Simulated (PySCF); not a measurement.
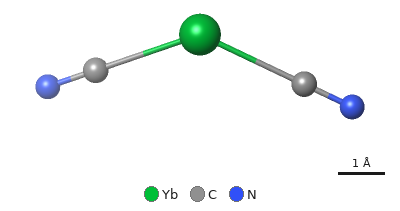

YbC₂N₂, before the relaxation. Style: ball-and-stick. Shown at a tilt.

The calculation used RKS PBE0, Yb lcecp-0-SVP with ECP60, C def2-SVP, N def2-SVP; non-relativistic Hamiltonian with scalar-relativistic core potentials; density fitting (PySCF 2.14.0).

The input:
```
mol = gto.M(atom='''
Yb    -0.00000     0.00000    -0.29840
C      2.32170    -0.00000     0.74060
N      3.38970    -0.00000     1.21860
C     -2.32170     0.00000     0.74060
N     -3.38970     0.00000     1.21860''',
    basis={'Yb': 'lcecp-0-SVP', 'C': 'def2-SVP', 'N': 'def2-SVP'},
    ecp={'Yb': 'lcecp-0-SVP'},
    charge=0, spin=0)
mf = dft.RKS(mol, xc='PBE0')
mf.grids.atom_grid = (50, 194)  # f atoms: at least (60, 302), unpruned
mf = mf.density_fit()  # Yb AutoAux, C def2-universal-JKFIT, N def2-universal-JKFIT
mf.conv_tol = 1e-08; mf.max_cycle = 55
mf.kernel(dm0)
# quasi-Newton relaxation in Cartesian coordinates to a largest gradient under 0.00045 Eh/bohr, steps kept in the point group
```

Run as
```bash
OMP_NUM_THREADS=2 python run.py
```

What does the optimiser find from here?

Answer. Over 19 geometry steps the energy falls by 2.32 kcal/mol. The largest force component goes from 0.68 to 0.014 eV/Å. The atom that moves furthest after the best rigid fit is Yb1 (1.00 Å). Largest moves by element: Yb 1.00 Å, N 0.56 Å, C 0.15 Å. Among the contacts that change: Yb1–C2 2.544 → 2.477 Å. Among the angles between lasting bonds that change: C2–Yb1–C4 131.8° → 178.3°.

Step by step:

```json
{"step": "0", "E − E(0), kcal/mol": "0.00", "largest force component, eV/Å": "0.6790"}
{"step": "1", "E − E(0), kcal/mol": "-1.08", "largest force component, eV/Å": "0.5384"}
{"step": "2", "E − E(0), kcal/mol": "-1.55", "largest force component, eV/Å": "0.9268"}
{"step": "3", "E − E(0), kcal/mol": "-1.75", "largest force component, eV/Å": "0.1395"}
{"step": "4", "E − E(0), kcal/mol": "-1.79", "largest force component, eV/Å": "0.0362"}
{"step": "5", "E − E(0), kcal/mol": "-1.89", "largest force component, eV/Å": "0.5543"}
{"step": "6", "E − E(0), kcal/mol": "-1.95", "largest force component, eV/Å": "0.2511"}
{"step": "7", "E − E(0), kcal/mol": "-2.05", "largest force component, eV/Å": "0.0389"}
{"step": "8", "E − E(0), kcal/mol": "-2.12", "largest force component, eV/Å": "0.3467"}
{"step": "9", "E − E(0), kcal/mol": "-2.17", "largest force component, eV/Å": "0.1614"}
{"step": "10", "E − E(0), kcal/mol": "-2.21", "largest force component, eV/Å": "0.2960"}
{"step": "11", "E − E(0), kcal/mol": "-2.26", "largest force component, eV/Å": "0.0382"}
{"step": "12", "E − E(0), kcal/mol": "-2.27", "largest force component, eV/Å": "0.2725"}
{"step": "13", "E − E(0), kcal/mol": "-2.30", "largest force component, eV/Å": "0.0586"}
{"step": "14", "E − E(0), kcal/mol": "-2.31", "largest force component, eV/Å": "0.0584"}
{"step": "15", "E − E(0), kcal/mol": "-2.31", "largest force component, eV/Å": "0.1125"}
{"step": "16", "E − E(0), kcal/mol": "-2.32", "largest force component, eV/Å": "0.0112"}
{"step": "17", "E − E(0), kcal/mol": "-2.32", "largest force component, eV/Å": "0.0131"}
{"step": "18", "E − E(0), kcal/mol": "-2.32", "largest force component, eV/Å": "0.0321"}
{"step": "19", "E − E(0), kcal/mol": "-2.32", "largest force component, eV/Å": "0.0139"}
```

Final geometry:

```xyz
5

Yb    0.0000    0.0000    0.7030
C     2.4763    0.0000    0.7398
N     3.6436    0.0000    0.7187
C    -2.4763    0.0000    0.7398
N    -3.6436    0.0000    0.7187
```

After the run, drawn alike:

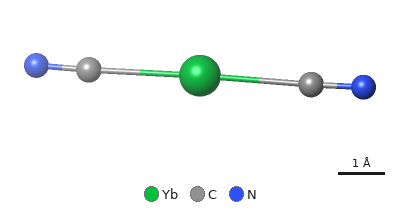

Time and hardware: the PySCF run behind this (5 atoms in its input) took 64 s of wall time on 2 threads of Intel Xeon Platinum 8375C (Ice Lake). The host was shared, so the time is rough.
